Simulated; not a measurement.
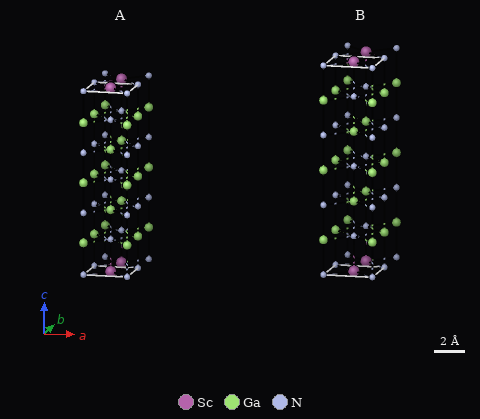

Two geometries of solid ScGa₅N₆ (a generated structure, set up in P4/mmm) (coarse preliminary run), drawn at one scale. One is the start of a relaxation, the other its converged end. The picture is a ball-and-stick view of the cell of the calculation, repeated 1 × 2 × 1 with one cell outlined, seen slightly off an axis.

Level of theory: DFT PBE, scalar-relativistic, plane waves, PAW. Settings: plane-wave cutoff 420 eV; k-point mesh 6 × 6 × 2; occupations gaussian; smearing width 0.1 eV; no spin polarisation; cell and atoms relaxed; force threshold 0.04 eV/Å; at most 70 steps.

Question: Which of the two is the end point?

Answer: Structure A is the relaxed one. After 5 accepted moves (6 points after the start) the energy has fallen by 594 meV per atom. The largest force component goes from 0.23 to 0.023 eV/Å. Pressure: −30.46 GPa at the start and −0.38 GPa at the end. At 1 point the geometry stayed and the basis and grid were re-selected for the new cell (energy shift of 3.6 meV per atom at most each time). The largest moves relative to the cell, 0.11 Å, are those of N atoms. By element the largest moves are N 0.11 Å, Ga 0.08 Å. Sc stays in place. The drawn cell changes as follows: a = b 3.441 → 3.077 Å (−10.6 %), c 14.600 → 12.811 Å (−12.3 %); the volume changes by −29.9 %. Among the contacts that change: Ga–N 2.433 → 2.065 Å, Sc–Sc 3.441 → 3.077 Å, Ga–N 2.433 → 2.089 Å, Ga–N 2.433 → 2.176 Å. The space group stays P4/mmm (No. 123).

Cost: the PBE cell relaxation behind this (12 atoms in its input) took 3.5 min on one thread of Intel Xeon at 2.5 GHz (Skylake/Cascade Lake), with a peak memory of 0.56 GiB. Command: `dft run input.yaml --threads 1 --pin off --max-ram 2560MiB --backend cpu --events-out ev --progress --plain --runs-dir out`. The host was shared, and the program was a development build.
